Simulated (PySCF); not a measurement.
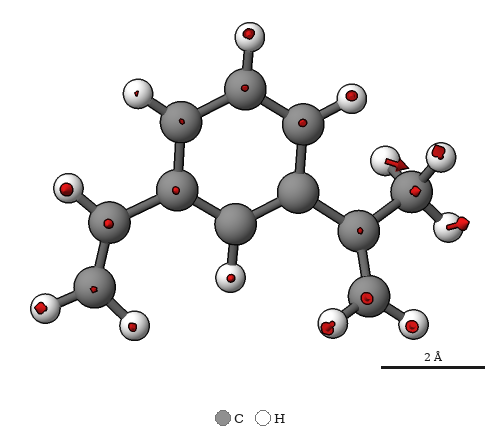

A relaxation of C11H12. The starting structure is drawn; red arrows show the displacements, magnified 3 times. The two geometries are superimposed by the best rigid fit.

Style: ball-and-stick. Shown from a free direction.

The start comes from GFN2-xTB. Its atoms were then displaced at random by about 0.01 Å.

The calculation used PBE0-D3(BJ)/def2-SVP geometry optimisation, gas phase in PySCF 2.14.0, density-fitted response routines. 

What happened in the run?

Answer. The atom that moves furthest after the best rigid fit is an H atom (0.24 Å). By element the largest moves are H 0.24 Å, C 0.12 Å. Some distances before and after: C–H 1.048 → 1.092 Å, C–C 1.371 → 1.399 Å, C–C 1.311 → 1.338 Å, C–H 1.076 → 1.102 Å. Bond angles that change, for instance: C–C–H 125.5° → 120.7°, H–C–H 112.6° → 116.6°, C–C–H 123.2° → 119.3°. The energy falls by 26.0 kJ/mol in 9 geometry steps.

The PBE0-D3(BJ)/def2-SVP geometry optimisation behind this (23 atoms in its input) needed 9.2 min (wall time) on one thread of AMD EPYC, with a peak memory of 0.99 GiB. The host was shared, so the time is rough.
